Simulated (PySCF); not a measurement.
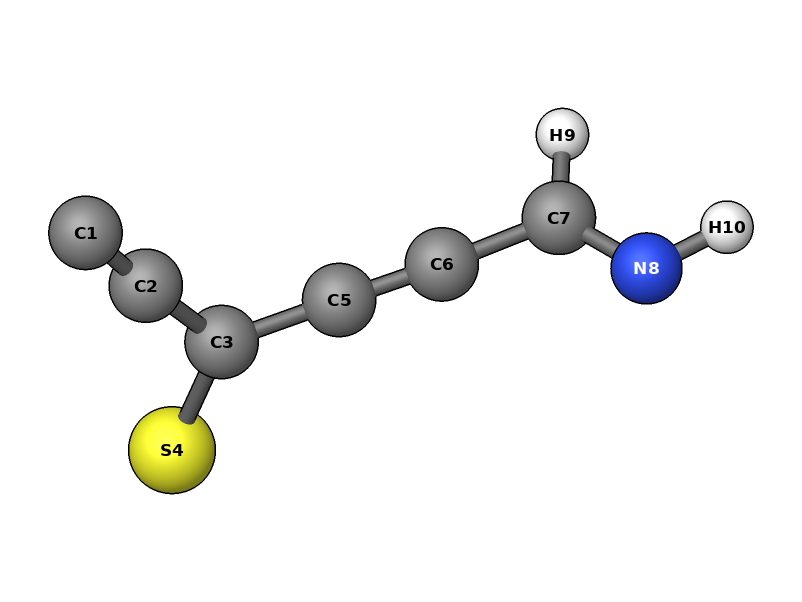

The questions are on Mulliken spin populations. Charge 0, doublet. The computed structure is the end point of a GFN2-xTB optimisation. No frequency run is at hand to confirm it as a minimum. Level of theory: UKS B3LYP, pcH-1 on C H N S, non-relativistic (PySCF 2.14.0).

List the Mulliken spin populations.

| atom | value (e) |
| --- | --- |
| C1 | 0.45 |
| C2 | 0.11 |
| C3 | −0.07 |
| S4 | 0.49 |
| C5 | 0.00 |
| C6 | 0.01 |
| C7 | −0.01 |
| N8 | 0.01 |
| H9 | 0.00 |
| H10 | 0.00 |

The run warned: orbitally degenerate or nearly so: second-order g, spin-orbit hyperfine and D do not apply.

Mulliken values depend strongly on the basis set.

The PySCF run behind this (10 atoms in its input) took 57 s on one thread of Arm Neoverse V1, with a peak memory of 0.78 GiB. The host was shared, so the time is rough.
